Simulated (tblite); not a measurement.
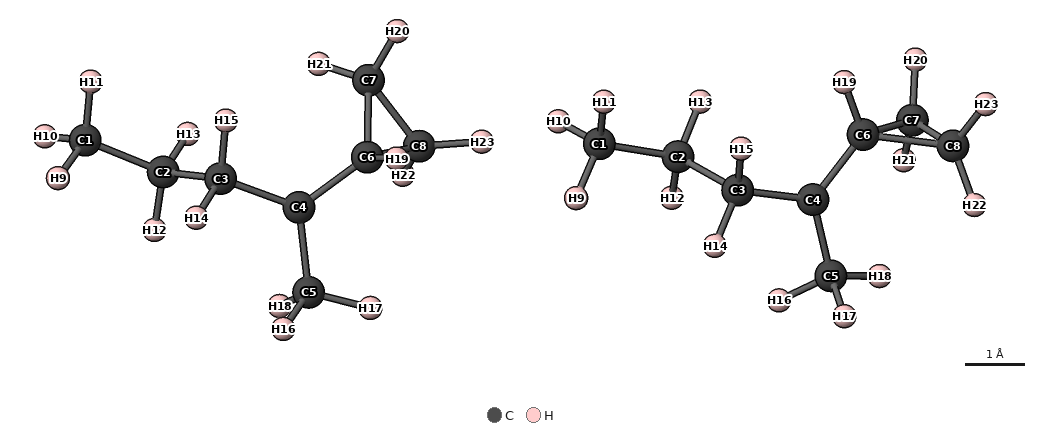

Two geometries of C₈H₁₅ (charge +1), drawn at one scale. One is the start of a relaxation, the other its converged end. The picture is a ball-and-stick view, seen face on.

Computed with GFN2-xTB geometry optimisation, gas phase (tblite 0.8.0). 

Which of the two is the end point?

The right one is the relaxed one. After 248 geometry steps the energy has fallen by 0.727 eV. The atom that moves furthest after the best rigid fit is H21 (2.28 Å). Largest moves by element: H 2.28 Å, C 1.20 Å. Among the contacts that change: C4–C6 1.455 → 1.408 Å, C6–C7 1.510 → 1.554 Å, C4–C5 1.499 → 1.462 Å, C3–C4 1.493 → 1.464 Å. Bond angles that change, for instance: C4–C5–H18 110.0° → 114.8°, C6–C8–H23 117.8° → 113.8°, C2–C3–C4 111.8° → 108.1°. Groups turn about C4–C5 by about 100°, C4–C6 by about 90°, C3–C4 by about 25°. Cost: 3.4 s on 1 thread of Intel(R) Xeon(R) Platinum 8259CL CPU @ 2.50GHz, with other jobs on the host.
